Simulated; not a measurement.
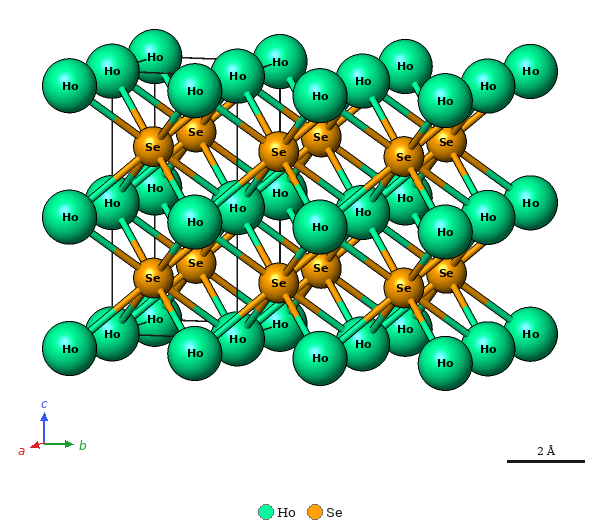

*The structure as given in the input (ball-and-stick view of the cell of the calculation, repeated 2 × 3 × 1, seen slightly off an axis). An atom can appear more than once, as a periodic image.*

Near neighbours in the periodic cell (some may lie outside the picture): Ho has 8 Se at 2.99 Å; Se has 8 Ho at 2.99 Å.

Run report: HoSe, single-point calculation (part 1 of 2)

System: HoSe (4 atoms in the cell).
Method: DFT LDA+U, scalar-relativistic, plane waves, PAW, Ueff = 6 eV on Ho atom 1 f; Ueff = 6 eV on Ho atom 3 f.

The structure was built on a prototype by a generator; it need not be a known phase. The run did not end well. It belongs to a series of runs on one base structure; here: random orbitals: harmonics, high filling.

**Input**
```yaml
crystal:
  lattice:
    - [3.45253441, 0.0, 0.0]
    - [0.0, 3.45253441, 0.0]
    - [0.0, 0.0, 6.90506882]
  atoms:
    - { symbol: Ho, position: [0.0, 0.0, 0.0], spin: 4.0 }
    - { symbol: Se, position: [0.5, 0.5, 0.25] }
    - { symbol: Ho, position: [0.0, 0.0, 0.5], spin: -4.0 }
    - { symbol: Se, position: [0.5, 0.5, 0.75] }
basis:
  ecutwfc: 420
  ecutrho_ratio: 4
kpoints:
  mp_grid: { grid: [6, 6, 3] }
hamiltonian:
  xc: lda
  hubbard:
    sites:
      - { site: 0, l: f, u_eff: 6.0, starting_ns: [{ spin: up, occupation_matrix: s0up }, { spin: down, occupation_matrix: s0down }] }
      - { site: 2, l: f, u_eff: 6.0, starting_ns: [{ spin: up, occupation_matrix: s2up }, { spin: down, occupation_matrix: s2down }] }
    double_counting: amf
    occupation_matrices:
      s0up:
        matrix:
          - [0.97, 0.0, 0.0, 0.0, 0.0, 0.0, 0.0]
          - [0.0, 0.97, 0.0, 0.0, 0.0, 0.0, 0.0]
          - [0.0, 0.0, 0.97, 0.0, 0.0, 0.0, 0.0]
          - [0.0, 0.0, 0.0, 0.97, 0.0, 0.0, 0.0]
          - [0.0, 0.0, 0.0, 0.0, 0.97, 0.0, 0.0]
          - [0.0, 0.0, 0.0, 0.0, 0.0, 0.97, 0.0]
          - [0.0, 0.0, 0.0, 0.0, 0.0, 0.0, 0.97]
      s0down:
        matrix:
          - [0.02, 0.0, 0.0, 0.0, 0.0, 0.0, 0.0]
          - [0.0, 0.97, 0.0, 0.0, 0.0, 0.0, 0.0]
          - [0.0, 0.0, 0.02, 0.0, 0.0, 0.0, 0.0]
          - [0.0, 0.0, 0.0, 0.97, 0.0, 0.0, 0.0]
          - [0.0, 0.0, 0.0, 0.0, 0.02, 0.0, 0.0]
          - [0.0, 0.0, 0.0, 0.0, 0.0, 0.97, 0.0]
          - [0.0, 0.0, 0.0, 0.0, 0.0, 0.0, 0.02]
      s2up:
        matrix:
          - [0.02, 0.0, 0.0, 0.0, 0.0, 0.0, 0.0]
          - [0.0, 0.97, 0.0, 0.0, 0.0, 0.0, 0.0]
          - [0.0, 0.0, 0.02, 0.0, 0.0, 0.0, 0.0]
          - [0.0, 0.0, 0.0, 0.97, 0.0, 0.0, 0.0]
          - [0.0, 0.0, 0.0, 0.0, 0.97, 0.0, 0.0]
          - [0.0, 0.0, 0.0, 0.0, 0.0, 0.02, 0.0]
          - [0.0, 0.0, 0.0, 0.0, 0.0, 0.0, 0.02]
      s2down:
        matrix:
          - [0.97, 0.0, 0.0, 0.0, 0.0, 0.0, 0.0]
          - [0.0, 0.97, 0.0, 0.0, 0.0, 0.0, 0.0]
          - [0.0, 0.0, 0.97, 0.0, 0.0, 0.0, 0.0]
          - [0.0, 0.0, 0.0, 0.97, 0.0, 0.0, 0.0]
          - [0.0, 0.0, 0.0, 0.0, 0.97, 0.0, 0.0]
          - [0.0, 0.0, 0.0, 0.0, 0.0, 0.97, 0.0]
          - [0.0, 0.0, 0.0, 0.0, 0.0, 0.0, 0.97]
    ns_hold: { iters: 12 }
scf:
  occupations: { method: gaussian, width: 0.05 }
  lower_state_search: "off"
  max_iter: 150
output:
  forces: true
  stress: true
  eigenvalues: true
  populations: true
  hubbard: { sites: [{ site: 0, l: f }, { site: 2, l: f }] }
magnetization:
  spin_polarized: true
```

Launched with:
```bash
dft run input.yaml --threads 4 --pin off --max-ram 6144MiB --backend cpu --events-out ev --progress --plain --runs-dir out
```

**The program's output**
```
Warning: crystal.symmetry: narrowed to the stabiliser of the occupation matrices — unitary ops 16 → 8, anti-unitary 16 → 0; lowered by the specified shells (site 0, l: f), (site 2, l: f); largest admitted image defect 4.4e-16, smallest excluded 9.5e-1 — at a splitting's scale: the group the occupation matrices' own texture admits
Ho: projections on atomic orbitals take those of the free atom [Kr 4d10] 4f11 5s2 5p6 5d0 6s2, of charge +0.00 (hamiltonian.pseudopotentials.projection_atoms); the dataset's partial waves leave at most 4.5e-4 of an orbital's norm unspanned inside its sphere
Se: projections on atomic orbitals take those of the free atom [Ar] 3d10 4s2 4p4, of charge +0.00 (hamiltonian.pseudopotentials.projection_atoms); the dataset's partial waves leave at most 2.3e-6 of an orbital's norm unspanned inside its sphere
Engine: dft, aarch64-unknown-linux-gnu
Pseudopotentials: kind: paw
Pseudopotential: Ho, paw, valence charge 21, recommended cutoff 420 eV (normal), Ho.paw
Pseudopotential: Se, paw, valence charge 16, recommended cutoff 420 eV (normal), Se.paw
Functional definition: SPW92
  exchange = slater_x
  correlation = pw_c
Crystal: 4 atoms, lattice volume = 82.308 Å³
Basis set: ecut = 420 eV, 1619 PW (Γ)
Bands: 50, of which v1, the nominal top of the filled ones, is band 37 counted from 1 (36 counted from 0)
Symmetry: 8 space group operations
k-points: 32 of 108
Non-local potential: Ho, projectors of the file, l = 0: 3, l = 1: 2, l = 2: 2, l = 3: 3
Non-local potential: Se, projectors of the file, l = 0: 2, l = 1: 2, l = 2: 3, l = 3: 1
PAW form: soft (Blöchl's): semilocal exchange-correlation on the pseudo side does not see the compensation charge
PAW frozen core: Ho, regenerated for the run's functional, and the local potential with it (the file was generated under x = pbe(κ = 0.804, μ = 0.2195149727645171), c = pbe(β = 0.06672455060314922))
PAW frozen core: Se, regenerated for the run's functional, and the local potential with it (the file was generated under x = pbe(κ = 0.804, μ = 0.2195149727645171), c = pbe(β = 0.06672455060314922))
PAW one-centre angular grid: Ho, 590 points (default); XC on 64 Gauss nodes
PAW one-centre angular grid: Se, 590 points (default); XC on 64 Gauss nodes
Initial density: superposition of atomic densities (chi_scale 0.1, normalization cell, long waves kept (reshape's long-wave potential 0.00 eV rms))
Starting moments: Σ|m| = 8 μB on 2 of 4 sites
Initial wavefunctions: pseudopotential atomic-orbital guess
Functional: x = slater, c = lda
SCF iter   1: F=—  HF=-32984.859096 eV  |F-HF|=—  |Δ(HF+E_count)|=         —  Δρ=1.88e-1 (↑1.86e-1 ↓1.88e-1)  dr2=1.11e2  dr2_m=3.94e0  M=-0.101 μB ∫|m|=3.768 μB  β_m=0.30  ethr=3.10e-3  ⟨swp⟩=5.1  Hψ=10786  notcnv=0  defer=5
preconditioner: auto → Kerker (q_TF=auto, 2.680 Å⁻¹)  [metal: Δε(μ)=0.001 eV  Ē_g=12.387 eV  σ=0.050 eV  W_gap=0.01  n_scr=28 (ndim 8)  ℏωp=28.9 eV  f_vac=0.000  D(μ)=53.77/eV (n_scr^D=1778)]
spin=Collinear: Kerker preconditioning applied to the charge; magnetization (m = ρ↑ − ρ↓) channel mixes plain (no charge-response kernel on spin).
SCF iter   2: F=—  HF=-32993.794604 eV  |F-HF|=—  |Δ(HF+E_count)|=    8.94e0  Δρ=2.07e-1 (↑2.07e-1 ↓1.81e-1)  dr2=7.22e1  dr2_m=3.11e0  M=-0.521 μB ∫|m|=6.494 μB  β_m=0.30  ethr=3.10e-3  ⟨swp⟩=5.6  Hψ=9022  notcnv=0  defer=357
SCF iter   3: F=—  HF=-32979.485646 eV  |F-HF|=—  |Δ(HF+E_count)|=    1.43e1  Δρ=1.39e-1 (↑1.39e-1 ↓6.48e-2)  dr2=1.24e1  dr2_m=6.58e0  M=-1.112 μB ∫|m|=7.316 μB  β_m=1.00  ethr=3.10e-3  ⟨swp⟩=4.7  Hψ=9381  notcnv=0  defer=398
SCF iter   4: F=—  HF=-32980.034693 eV  |F-HF|=—  |Δ(HF+E_count)|=   5.49e-1  Δρ=1.96e-1 (↑1.96e-1 ↓1.05e-1)  dr2=3.71e1  dr2_m=1.12e1  M=1.852 μB ∫|m|=6.300 μB  β_m=0.30  ethr=3.10e-3  ⟨swp⟩=4.9  Hψ=7415  notcnv=0  defer=359
SCF iter   5: F=—  HF=-32978.470162 eV  |F-HF|=—  |Δ(HF+E_count)|=    1.56e0  Δρ=7.59e-2 (↑4.91e-2 ↓7.59e-2)  dr2=1.67e0  dr2_m=2.44e0  M=0.216 μB ∫|m|=8.151 μB  β_m=1.00  ethr=3.10e-3  ⟨swp⟩=3.6  Hψ=6382  notcnv=0  defer=359
SCF iter   6: F=—  HF=-32978.114507 eV  |F-HF|=—  |Δ(HF+E_count)|=   3.56e-1  Δρ=5.30e-2 (↑5.30e-2 ↓2.30e-2)  dr2=3.80e0  dr2_m=5.71e-1  M=0.742 μB ∫|m|=7.654 μB  β_m=0.30  ethr=2.26e-3  ⟨swp⟩=3.3  Hψ=6274  notcnv=0  defer=326
SCF iter   7: F=—  HF=-32978.837120 eV  |F-HF|=—  |Δ(HF+E_count)|=   7.23e-1  Δρ=4.74e-2 (↑4.74e-2 ↓1.92e-2)  dr2=1.85e0  dr2_m=4.00e-1  M=0.007 μB ∫|m|=8.395 μB  β_m=1.00  ethr=2.26e-3  ⟨swp⟩=3.3  Hψ=5115  notcnv=0  defer=323
SCF iter   8: F=—  HF=-32978.901095 eV  |F-HF|=—  |Δ(HF+E_count)|=   6.40e-2  Δρ=2.47e-2 (↑2.47e-2 ↓2.25e-2)  dr2=1.45e0  dr2_m=1.61e-3  M=-0.056 μB ∫|m|=8.406 μB  β_m=0.30  ethr=2.26e-3  ⟨swp⟩=2.1  Hψ=4076  notcnv=0  defer=320
SCF iter   9: F=—  HF=-32979.014830 eV  |F-HF|=—  |Δ(HF+E_count)|=   1.14e-1  Δρ=1.77e-2 (↑1.77e-2 ↓1.54e-2)  dr2=7.07e-1  dr2_m=5.26e-3  M=-0.041 μB ∫|m|=8.345 μB  β_m=0.30  ethr=1.96e-3  ⟨swp⟩=2.1  Hψ=3081  notcnv=0  defer=326
Mixer restart at iter 9: flushing history
spin-set hold released at iteration 9 (site moments contracting): the magnetisation degrees of freedom join the quasi-Newton model from the next iteration; the mixer history was flushed
SCF iter  10: F=—  HF=-32979.310276 eV  |F-HF|=—  |Δ(HF+E_count)|=   2.95e-1  Δρ=1.12e-1 (↑1.12e-1 ↓1.44e-2)  dr2=9.38e0  dr2_m=2.73e0  M=1.089 μB ∫|m|=7.166 μB  β_m=0.12  ethr=9.55e-4  ⟨swp⟩=3.2  Hψ=5877  notcnv=0  defer=326  recentre
SCF iter  11: F=—  HF=-32979.143729 eV  |F-HF|=—  |Δ(HF+E_count)|=   1.67e-1  Δρ=5.93e-2 (↑2.17e-2 ↓5.93e-2)  dr2=3.30e0  dr2_m=8.44e-1  M=-0.652 μB ∫|m|=7.857 μB  β_m=0.13  ethr=9.55e-4  ⟨swp⟩=3.5  Hψ=4879  notcnv=0  defer=319
SCF iter  12: F=—  HF=-32979.116664 eV  |F-HF|=—  |Δ(HF+E_count)|=   2.71e-2  Δρ=1.74e-2 (↑1.74e-2 ↓1.44e-2)  dr2=6.32e-1  dr2_m=5.13e-3  M=-0.011 μB ∫|m|=8.348 μB  β_m=0.02  ethr=9.55e-4  ⟨swp⟩=2.5  Hψ=4159  notcnv=0  defer=301
SCF iter  13: F=—  HF=-32979.113518 eV  |F-HF|=—  |Δ(HF+E_count)|=   3.15e-3  Δρ=1.66e-2 (↑1.52e-2 ↓1.66e-2)  dr2=5.07e-1  dr2_m=8.40e-2  M=-0.198 μB ∫|m|=8.160 μB  β_m=0.03  ethr=8.54e-4  ⟨swp⟩=2.2  Hψ=3211  notcnv=0  defer=302
Mixer restart at iter 13: flushing history
SCF iter  14: F=—  HF=-32979.145275 eV  |F-HF|=—  |Δ(HF+E_count)|=         —  Δρ=1.53e-2 (↑1.53e-2 ↓1.09e-2)  dr2=3.96e-1  dr2_m=4.52e-2  M=-0.147 μB ∫|m|=8.187 μB  β_m=0.13  ethr=6.85e-4  ⟨swp⟩=2.0  Hψ=3031  notcnv=0  defer=307
SCF iter  15: F=—  HF=-32979.195919 eV  |F-HF|=—  |Δ(HF+E_count)|=   5.06e-2  Δρ=3.16e-2 (↑3.16e-2 ↓9.11e-3)  dr2=8.36e-1  dr2_m=2.52e-1  M=0.350 μB ∫|m|=7.921 μB  β_m=0.11  ethr=5.35e-4  ⟨swp⟩=2.6  Hψ=3532  notcnv=0  defer=309
SCF iter  16: F=—  HF=-32979.237188 eV  |F-HF|=—  |Δ(HF+E_count)|=   4.13e-2  Δρ=4.45e-2 (↑1.57e-2 ↓4.45e-2)  dr2=1.82e0  dr2_m=4.65e-1  M=-0.502 μB ∫|m|=7.873 μB  β_m=0.05  ethr=5.35e-4  ⟨swp⟩=2.6  Hψ=4430  notcnv=0  defer=245
SCF iter  17: F=—  HF=-32979.252152 eV  |F-HF|=—  |Δ(HF+E_count)|=   1.50e-2  Δρ=2.25e-2 (↑8.12e-3 ↓2.25e-2)  dr2=3.78e-1  dr2_m=1.36e-1  M=-0.222 μB ∫|m|=7.971 μB  β_m=0.02  ethr=5.35e-4  ⟨swp⟩=2.5  Hψ=3330  notcnv=0  defer=245
SCF iter  18: F=—  HF=-32979.342002 eV  |F-HF|=—  |Δ(HF+E_count)|=   8.99e-2  Δρ=2.74e-2 (↑2.74e-2 ↓5.92e-3)  dr2=4.78e-1  dr2_m=1.98e-1  M=0.225 μB ∫|m|=7.835 μB  β_m=0.17  ethr=5.11e-4  ⟨swp⟩=2.5  Hψ=3681  notcnv=0  defer=247
SCF iter  19: F=—  HF=-32979.608296 eV  |F-HF|=—  |Δ(HF+E_count)|=   2.66e-1  Δρ=6.62e-2 (↑6.62e-2 ↓1.55e-2)  dr2=2.81e0  dr2_m=1.01e0  M=0.473 μB ∫|m|=7.164 μB  β_m=0.25  ethr=5.11e-4  ⟨swp⟩=2.4  Hψ=3731  notcnv=0  defer=247  recentre
SCF iter  20: F=—  HF=-32979.686090 eV  |F-HF|=—  |Δ(HF+E_count)|=   7.78e-2  Δρ=8.28e-2 (↑8.28e-2 ↓1.47e-2)  dr2=5.69e0  dr2_m=1.46e0  M=0.871 μB ∫|m|=7.225 μB  β_m=0.05  ethr=5.11e-4  ⟨swp⟩=2.8  Hψ=3554  notcnv=0  defer=253
SCF iter  21: F=—  HF=-32979.918168 eV  |F-HF|=—  |Δ(HF+E_count)|=   2.32e-1  Δρ=7.87e-2 (↑7.87e-2 ↓1.93e-2)  dr2=5.89e0  dr2_m=1.29e0  M=0.912 μB ∫|m|=7.265 μB  β_m=0.11  ethr=5.11e-4  ⟨swp⟩=2.4  Hψ=3862  notcnv=0  defer=274
SCF iter  22: F=—  HF=-32980.335945 eV  |F-HF|=—  |Δ(HF+E_count)|=   4.18e-1  Δρ=6.92e-2 (↑6.92e-2 ↓2.28e-2)  dr2=5.37e0  dr2_m=9.71e-1  M=0.936 μB ∫|m|=7.237 μB  β_m=0.45  ethr=5.11e-4  ⟨swp⟩=3.2  Hψ=5453  notcnv=0  defer=281
SCF iter  23: F=—  HF=-32980.424285 eV  |F-HF|=—  |Δ(HF+E_count)|=   8.83e-2  Δρ=6.93e-2 (↑6.93e-2 ↓5.76e-2)  dr2=4.70e0  dr2_m=1.59e0  M=0.204 μB ∫|m|=6.412 μB  β_m=0.61  ethr=5.11e-4  ⟨swp⟩=3.0  Hψ=6328  notcnv=0  defer=277
SCF iter  24: F=—  HF=-32980.894859 eV  |F-HF|=—  |Δ(HF+E_count)|=   4.71e-1  Δρ=7.30e-2 (↑7.30e-2 ↓5.47e-2)  dr2=5.12e0  dr2_m=1.55e0  M=0.148 μB ∫|m|=6.397 μB  β_m=0.86  ethr=5.11e-4  ⟨swp⟩=3.0  Hψ=5855  notcnv=0  defer=289
SCF iter  25: F=—  HF=-32980.352504 eV  |F-HF|=—  |Δ(HF+E_count)|=   5.42e-1  Δρ=7.75e-2 (↑7.75e-2 ↓2.61e-2)  dr2=4.24e0  dr2_m=1.36e0  M=0.346 μB ∫|m|=6.814 μB  β_m=0.53  ethr=5.11e-4  ⟨swp⟩=3.0  Hψ=6355  notcnv=0  defer=351
SCF iter  26: F=—  HF=-32980.238179 eV  |F-HF|=—  |Δ(HF+E_count)|=   1.14e-1  Δρ=1.37e-1 (↑1.37e-1 ↓1.48e-2)  dr2=1.53e1  dr2_m=3.72e0  M=1.190 μB ∫|m|=6.704 μB  β_m=0.97  ethr=5.11e-4  ⟨swp⟩=3.4  Hψ=6280  notcnv=0  defer=350  recentre
SCF iter  27: F=—  HF=-32980.449443 eV  |F-HF|=—  |Δ(HF+E_count)|=   2.11e-1  Δρ=9.72e-2 (↑9.72e-2 ↓5.62e-2)  dr2=7.62e0  dr2_m=2.44e0  M=0.343 μB ∫|m|=6.432 μB  β_m=0.11  ethr=5.11e-4  ⟨swp⟩=2.9  Hψ=4656  notcnv=0  defer=309
SCF iter  28: F=—  HF=-32980.330505 eV  |F-HF|=—  |Δ(HF+E_count)|=   1.19e-1  Δρ=7.48e-2 (↑7.48e-2 ↓3.50e-2)  dr2=6.87e0  dr2_m=1.27e0  M=0.883 μB ∫|m|=7.413 μB  β_m=0.15  ethr=5.11e-4  ⟨swp⟩=5.2  Hψ=7510  notcnv=0  defer=292
SCF iter  29: F=—  HF=-32980.612352 eV  |F-HF|=—  |Δ(HF+E_count)|=   2.82e-1  Δρ=6.03e-2 (↑6.03e-2 ↓4.68e-2)  dr2=6.33e0  dr2_m=1.02e0  M=0.893 μB ∫|m|=7.381 μB  β_m=0.31  ethr=5.11e-4  ⟨swp⟩=3.6  Hψ=6950  notcnv=0  defer=337
SCF iter  30: F=—  HF=-32976.883118 eV  |F-HF|=—  |Δ(HF+E_count)|=    3.73e0  Δρ=1.21e-1 (↑5.33e-2 ↓1.21e-1)  dr2=8.59e0  dr2_m=4.20e0  M=0.961 μB ∫|m|=5.448 μB  β_m=0.30  ethr=5.11e-4  ⟨swp⟩=5.0  Hψ=9652  notcnv=0  defer=377  recentre
SCF iter  31: F=—  HF=-32978.808335 eV  |F-HF|=—  |Δ(HF+E_count)|=    1.93e0  Δρ=4.84e-2 (↑4.84e-2 ↓3.37e-2)  dr2=2.97e0  dr2_m=6.42e-1  M=0.782 μB ∫|m|=7.022 μB  β_m=0.43  ethr=5.11e-4  ⟨swp⟩=3.4  Hψ=6317  notcnv=0  defer=354
SCF iter  32: F=—  HF=-32980.576079 eV  |F-HF|=—  |Δ(HF+E_count)|=    1.77e0  Δρ=4.95e-2 (↑4.95e-2 ↓2.94e-2)  dr2=1.90e0  dr2_m=6.69e-1  M=0.251 μB ∫|m|=6.505 μB  β_m=0.57  ethr=5.11e-4  ⟨swp⟩=4.2  Hψ=7574  notcnv=0  defer=350
SCF iter  33: F=—  HF=-32979.237362 eV  |F-HF|=—  |Δ(HF+E_count)|=    1.34e0  Δρ=3.45e-2 (↑3.45e-2 ↓1.36e-2)  dr2=5.60e-1  dr2_m=3.46e-1  M=0.259 μB ∫|m|=6.482 μB  β_m=0.79  ethr=5.11e-4  ⟨swp⟩=3.4  Hψ=6408  notcnv=0  defer=349
SCF iter  34: F=—  HF=-32979.849981 eV  |F-HF|=—  |Δ(HF+E_count)|=   6.13e-1  Δρ=7.35e-2 (↑2.62e-2 ↓7.35e-2)  dr2=3.14e0  dr2_m=1.69e0  M=0.413 μB ∫|m|=5.823 μB  β_m=0.43  ethr=5.11e-4  ⟨swp⟩=3.1  Hψ=6116  notcnv=0  defer=362  recentre
SCF iter  35: F=—  HF=-32981.138771 eV  |F-HF|=—  |Δ(HF+E_count)|=    1.29e0  Δρ=1.23e-1 (↑1.70e-2 ↓1.23e-1)  dr2=1.18e1  dr2_m=3.45e0  M=1.063 μB ∫|m|=5.407 μB  β_m=0.12  ethr=5.11e-4  ⟨swp⟩=3.6  Hψ=6121  notcnv=0  defer=351
SCF iter  36: F=—  HF=-32980.709528 eV  |F-HF|=—  |Δ(HF+E_count)|=   4.29e-1  Δρ=1.17e-1 (↑1.87e-2 ↓1.17e-1)  dr2=9.91e0  dr2_m=3.32e0  M=1.078 μB ∫|m|=5.440 μB  β_m=0.29  ethr=5.11e-4  ⟨swp⟩=3.4  Hψ=6306  notcnv=0  defer=350
SCF iter  37: F=—  HF=-32981.864388 eV  |F-HF|=—  |Δ(HF+E_count)|=    1.15e0  Δρ=1.12e-1 (↑1.03e-2 ↓1.12e-1)  dr2=1.17e1  dr2_m=2.40e0  M=1.128 μB ∫|m|=5.428 μB  β_m=0.51  ethr=5.11e-4  ⟨swp⟩=4.7  Hψ=7113  notcnv=0  defer=356
SCF iter  38: F=—  HF=-32981.400606 eV  |F-HF|=—  |Δ(HF+E_count)|=   4.64e-1  Δρ=1.02e-1 (↑1.08e-2 ↓1.02e-1)  dr2=8.99e0  dr2_m=2.29e0  M=1.090 μB ∫|m|=5.433 μB  β_m=0.76  ethr=5.11e-4  ⟨swp⟩=4.6  Hψ=7082  notcnv=0  defer=333
SCF iter  39: F=—  HF=-32981.126714 eV  |F-HF|=—  |Δ(HF+E_count)|=   2.74e-1  Δρ=1.11e-1 (↑1.11e-1 ↓1.96e-2)  dr2=9.75e0  dr2_m=2.37e0  M=-0.882 μB ∫|m|=5.399 μB  β_m=0.61  ethr=5.11e-4  ⟨swp⟩=4.8  Hψ=7395  notcnv=1  defer=380
SCF iter  40: F=—  HF=-32981.624919 eV  |F-HF|=—  |Δ(HF+E_count)|=   4.98e-1  Δρ=3.52e-2 (↑3.52e-2 ↓2.40e-2)  dr2=1.97e0  dr2_m=1.22e-1  M=0.203 μB ∫|m|=5.993 μB  β_m=0.49  ethr=5.11e-4  ⟨swp⟩=4.8  Hψ=9243  notcnv=0  defer=272
SCF iter  41: F=—  HF=-32981.299282 eV  |F-HF|=—  |Δ(HF+E_count)|=   3.26e-1  Δρ=8.27e-2 (↑2.78e-2 ↓8.27e-2)  dr2=7.52e0  dr2_m=1.41e0  M=0.975 μB ∫|m|=5.365 μB  β_m=0.40  ethr=5.11e-4  ⟨swp⟩=4.5  Hψ=6624  notcnv=0  defer=453  recentre
SCF iter  42: F=—  HF=-32981.404690 eV  |F-HF|=—  |Δ(HF+E_count)|=   1.05e-1  Δρ=6.48e-2 (↑3.13e-2 ↓6.48e-2)  dr2=5.57e0  dr2_m=9.16e-1  M=0.934 μB ∫|m|=5.378 μB  β_m=0.51  ethr=5.11e-4  ⟨swp⟩=3.6  Hψ=6464  notcnv=0  defer=262
```

Time and hardware: the run behind this (4 atoms in its input) was stopped at its time limit after 2.2 min of wall time on 4 threads of Arm Neoverse V2, with a peak memory of 1.1 GiB. The host was shared, and the program was a development build.
